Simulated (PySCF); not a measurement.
## C3H6O: excited-state calculation

- system: C3H6O (propylene oxide)
- method: TDDFT PBE0/def2-SVPD, vertical, gas phase, core orbitals frozen in the response (PySCF 2.14.0)

The geometry comes from this level: GFN2-xTB, MD frame at 625 fs, 300 K. It belongs to a series of runs on one base structure; here: MD frame at 625 fs, 300 K.

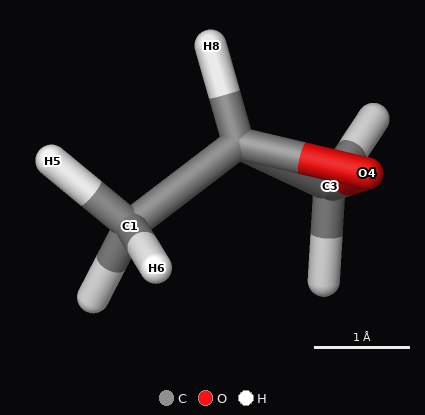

**Figure 1.** The structure as given in the input (stick view, seen at a tilt; atoms are numbered from 1 in the order of the input).

The input:
```
{"job": {"kind": "uv", "xc": "PBE0", "basis": "def2-SVPD", "nstates": 5, "ntriplets": 0}, "charge": 0, "multiplicity": 1}
C     -1.087200    -0.898700    -0.095500
C      0.024400     0.121700     0.066600
C      1.435200    -0.256100     0.270800
O      0.704900     0.283200     1.307400
H     -1.791600    -0.458000    -0.802500
H     -1.653200    -0.999600     0.869600
H     -0.873500    -1.852100    -0.459700
H     -0.218700     0.999400    -0.487600
H      1.683400    -1.286300     0.377700
H      2.230200     0.374500    -0.077000
```

The first line tells a small driver script what to run in PySCF; the rest is the geometry in Å.

Launched with:
```bash
OMP_NUM_THREADS=1 python <driver script> task.json out
```

Output:
```
coarse grid: 8064 points
cycle   1  E = -192.6551577703  dE =  5.317e-01  |g| = 5.098e-01  |ddm| = 4.129e+00
cycle   2  E = -192.5754117430  dE =  7.975e-02  |g| = 8.312e-01  |ddm| = 1.281e+00
cycle   3  E = -192.7088569348  dE = -1.334e-01  |g| = 8.295e-02  |ddm| = 7.518e-01
cycle   4  E = -192.7102004035  dE = -1.343e-03  |g| = 2.792e-02  |ddm| = 1.226e-01
cycle   5  E = -192.7103881030  dE = -1.877e-04  |g| = 4.055e-03  |ddm| = 4.066e-02
cycle   6  E = -192.7103914683  dE = -3.365e-06  |g| = 1.361e-03  |ddm| = 7.551e-03
final grid: 77064 points
cycle   7  E = -192.7440788045  dE = -1.813e-05  |g| = 9.707e-03  |ddm| = 7.230e-02
cycle   8  E = -192.7440513573  dE =  2.745e-05  |g| = 1.540e-02  |ddm| = 2.324e-02
cycle   9  E = -192.7440978336  dE = -4.648e-05  |g| = 1.398e-03  |ddm| = 1.404e-02
cycle  10  E = -192.7440982795  dE = -4.459e-07  |g| = 1.282e-04  |ddm| = 1.574e-03
cycle  11  E = -192.7440982829  dE = -3.331e-09  |g| = 5.488e-05  |ddm| = 2.931e-04
cycle  12  E = -192.7440982835  dE = -6.540e-10  |g| = 1.856e-05  |ddm| = 8.611e-05
```

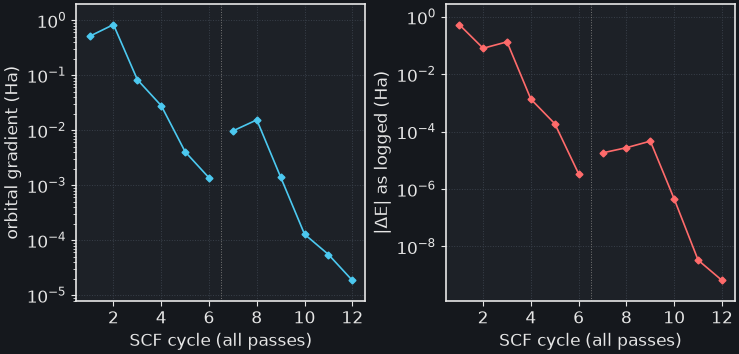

**Figure 2.** Convergence of the self-consistent field: orbital gradient and size of the energy change against the SCF cycle. The dotted line marks the change from a coarse to the final integration grid. The first 6 cycles use a coarse grid, the final grid takes over at cycle 7, and the field converges after 12 cycles in all.

```
converged SCF energy = -192.7440982835

Static polarisability (au): isotropic 39.265, principal 35.394 36.143 46.257

Singlet excitations
state   eV       nm        f      main configurations
  1   7.6563    161.9   0.01344   H->L 0.95
  2   8.1347    152.4   0.00442   H->L+4 0.40, H->L+1 0.32, H->L+2 0.16
  3   8.2172    150.9   0.01192   H-1->L 0.92
  4   8.2674    150.0   0.00298   H->L+3 0.46, H->L+2 0.39
  5   8.3862    147.8   0.02103   H->L+1 0.57, H->L+4 0.26, H->L+3 0.13
```

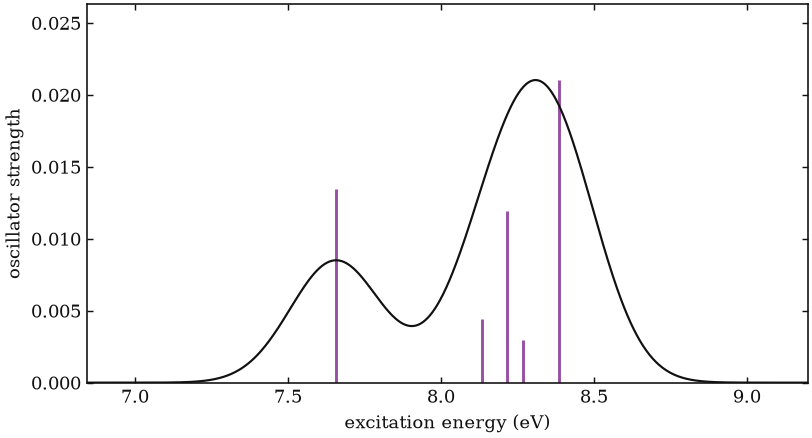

**Figure 3.** Computed excitations as sticks (degenerate states added up, dark ones marked on the axis), with a Gaussian envelope of 0.35 eV full width at half maximum, scaled to the tallest. Of the 5 states the lowest lies at 7.66 eV (f = 0.013); the strongest line is at 8.39 eV, or 148 nm (f = 0.021).

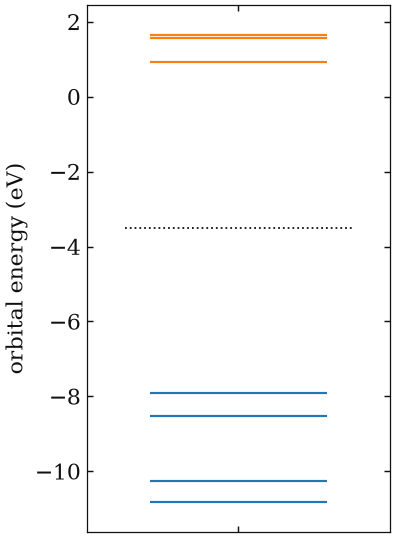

**Figure 4.** Orbital energies near the frontier; the dotted line parts filled from empty levels, and levels within 0.02 eV of each other stand side by side. Highest filled −7.90 eV, lowest empty 0.92 eV, 8.82 eV apart.

Results in brief:

- outcome: converged
- total energy: −192.744098 hartree
- HOMO: −7.90 eV
- LUMO: 0.92 eV
- dipole moment: 1.93 D
- mean polarisability: 39.26 a.u.
- lowest excitation: 7.66 eV
- hardware: 1 CPU thread, shared host
- wall time: 15 s
- peak memory: 0.57 GiB
